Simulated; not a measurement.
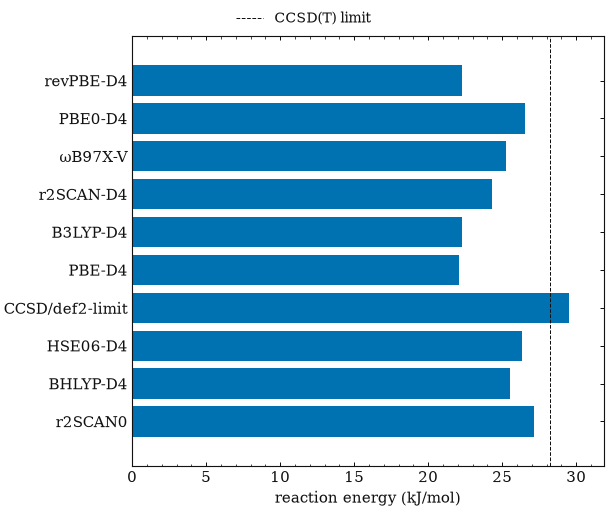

Electronic reaction energy of C₂H₆Te (CC[TeH]) + HCl (Cl) → CH₃ClTe (ClC[TeH]) + CH₄ (C) (SMILES in brackets) at several levels (functionals in def2-TZVPP unless a basis is named), isolated molecules at PBE0-D4 triple-zeta geometries, minima by their frequencies, no zero-point or thermal terms. The line is frozen-core CCSD(T) at the basis limit (MP2 extrapolated from triple and quadruple zeta, plus CCSD(T) less MP2 in a smaller set). No dispersion term is added to r2SCAN0. Core potentials past Kr.

Question: Which level comes closest to the line (CCSD(T) limit), and which misses most?

Answer: Closest r2SCAN0 (27.1 kJ/mol), against 28.2 kJ/mol; farthest PBE-D4 (22.1 kJ/mol).

Question: What do zero-point energy and temperature add?

Answer: Zero-point change 1.8 kJ/mol; at 298.15 K and 1 bar the CCSD(T) limit plus thermal terms gives an enthalpy of reaction of 30.3 and a free energy of 29.9 kJ/mol (harmonic PBE0-D4 modes, ideal gas).

Note: outer-core shells are correlated without core-valence functions, which makes the correlated values less sure; spin-orbit coupling is left out, and with Te it can shift these values.
